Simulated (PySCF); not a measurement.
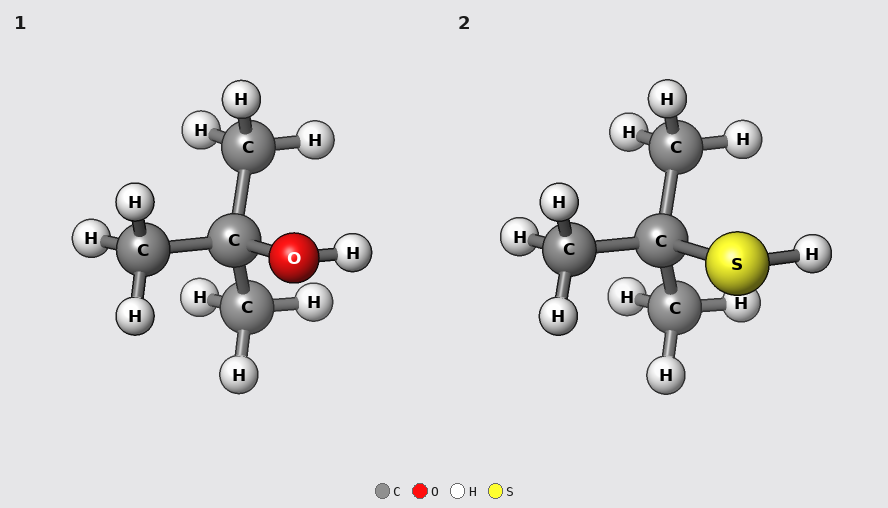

2 molecules with one skeleton, seen from the same side and at one scale. Charge 0, singlet. Computed geometries: PBE0-D3(BJ)/def2-SVP optimisations, one conformation each. Properties computed with PySCF 2.14.0.

One atom differs, called X below: O in panel 1, S in panel 2. Their formulas are C4H10O (`CC(C)(C)O`), C4H10S (`CC(C)(C)S`).

> In which is the HOMO energy (Kohn–Sham orbital) higher (PBE0/aug-cc-pVDZ)?

In panel 2 (X = S).

> In which is the HOMO–LUMO gap larger (PBE0/aug-cc-pVDZ)?

In panel 1 (X = O).

Give the values. With PBE0-D3(BJ)/def2-SVP: length of X–C (Å), length of X–H (Å), angle C–X–H (°). With PBE0/aug-cc-pVDZ: dipole moment (D), HOMO energy (Kohn–Sham orbital) (eV), HOMO–LUMO gap (eV), Hirshfeld charge of X (e), GIAO shielding of the C bonded to X (ppm).

```
                                 quantity  1 (O)  2 (S)   2 − 1
                        length of X–C (Å)  1.419  1.848  +0.429
                        length of X–H (Å)  0.963  1.351  +0.388
                          angle C–X–H (°)  107.6   96.4   −11.2
                        dipole moment (D)   1.55   1.76   +0.21
     HOMO energy (Kohn–Sham orbital) (eV)  −7.77  −6.73   +1.04
                       HOMO–LUMO gap (eV)   7.57   6.48   −1.09
                Hirshfeld charge of X (e)  −0.22  −0.05   +0.17
GIAO shielding of the C bonded to X (ppm)  128.1  148.5   +20.4
```

Wall times with 15 atoms in the input: PBE0/aug-cc-pVDZ NMR shielding (2 runs), 20 to 59 s each; PBE0-D3(BJ)/def2-SVP geometry optimisation (2 runs), 38 to 83 s each. They ran on one thread of Arm Neoverse V1 or Intel Xeon Platinum 8488C. Each time covers all that its run computed. The hosts were shared with other jobs, which can slow a run.
